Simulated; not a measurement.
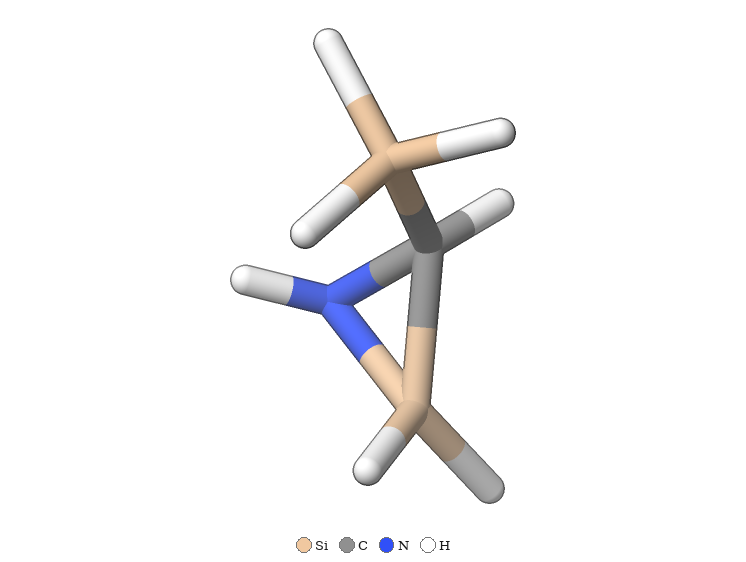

Starting geometry of the run.

Input file:

```yaml
crystal:
  periodic: [false, false, false]
  atoms:
    - {symbol: Si, position_ang: [-1.091593, 1.117381, -0.245838]}
    - {symbol: C, position_ang: [-0.425489, -0.570183, 0.157927]}
    - {symbol: N, position_ang: [0.631506, -0.724597, 1.226875]}
    - {symbol: Si, position_ang: [1.278505, -1.017660, -0.347462]}
    - {symbol: H, position_ang: [-1.912719, 1.071109, -1.484722]}
    - {symbol: H, position_ang: [-1.933443, 1.653710, 0.861049]}
    - {symbol: H, position_ang: [0.051553, 2.053738, -0.436706]}
    - {symbol: H, position_ang: [-1.172158, -1.362967, 0.207529]}
    - {symbol: H, position_ang: [0.839331, 0.119852, 1.743152]}
    - {symbol: H, position_ang: [1.699626, -2.404378, -0.632583]}
    - {symbol: H, position_ang: [2.100182, 0.006896, -1.028621]}
basis:
  gaussian: {orbitals: "6-31G*"}
hamiltonian: {xc: {name: r2SCAN}, dispersion: rvv10}
md: {timestep: 1 fs, n_steps: 50, ensemble: nvt_langevin, temperature: 300, initial_velocities: maxwell_boltzmann, friction: 0.01, seed: 121}
```

Command:

```sh
dft run in.yaml --threads 2 --pin off --events-out ev --progress --plain --max-ram 4352MiB
```

Result (its end):

```
mean field -18388.55610571 eV, -675.7669726738 hartree, gradient 4.3e-5 eV, S^2 0.000000; 1 other end points of the search recorded, 0 dependent functions left out
the calculation of the forces begins
reference -18388.55611704 eV, -675.7669730902 hartree; 24, 24 occupied and 58, 58 virtual orbitals, 1067 factors
md step    50: t =    50.00 fs  T =   167.7 K  F+E_penalty+E_count = -18388.55610571 eV  E_kin = 0.238463 eV  (28 SCF iters)
Total energy: -18388.55611704 eV, -675.7669730902 hartree
Atom 0 at    -0.992870     1.067544    -0.480173 Å, force     0.181064     0.417185     0.035462 eV/Å
Atom 1 at    -0.479708    -0.688865     0.063602 Å, force    -0.499864     0.901205     0.266425 eV/Å
Atom 2 at     0.429331    -0.710896     1.265295 Å, force     1.019087    -0.252387    -0.429441 eV/Å
Atom 3 at     1.315237    -0.935946    -0.273674 Å, force     0.094578    -0.438495     0.965257 eV/Å
Atom 4 at    -1.824504     1.002015    -1.766024 Å, force     0.278936     0.199421     0.637240 eV/Å
Atom 5 at    -1.724716     1.849588     0.677504 Å, force     0.518117    -0.616840    -0.993219 eV/Å
Atom 6 at     0.363493     1.817751    -0.791955 Å, force    -1.268721    -0.482962     0.331258 eV/Å
Atom 7 at    -1.206087    -1.510196     0.128866 Å, force     0.044905     0.203869    -0.383146 eV/Å
Atom 8 at     0.501504     0.126775     1.854267 Å, force    -0.152828    -0.072377    -0.429798 eV/Å
Atom 9 at     2.014181    -2.239268    -0.446057 Å, force    -0.194796     0.032493     0.056635 eV/Å
Atom 10 at     2.074581     0.156859    -0.912714 Å, force    -0.020477     0.108887    -0.056672 eV/Å
Dipole moment:     0.068116     0.086846    -0.122907 e Å
```

The run converged.

Cost: the run behind this (11 atoms in its input) took 2.8 min of wall time on 2 threads of AMD EPYC 7B13. The host was shared with other jobs. The program was a development build.
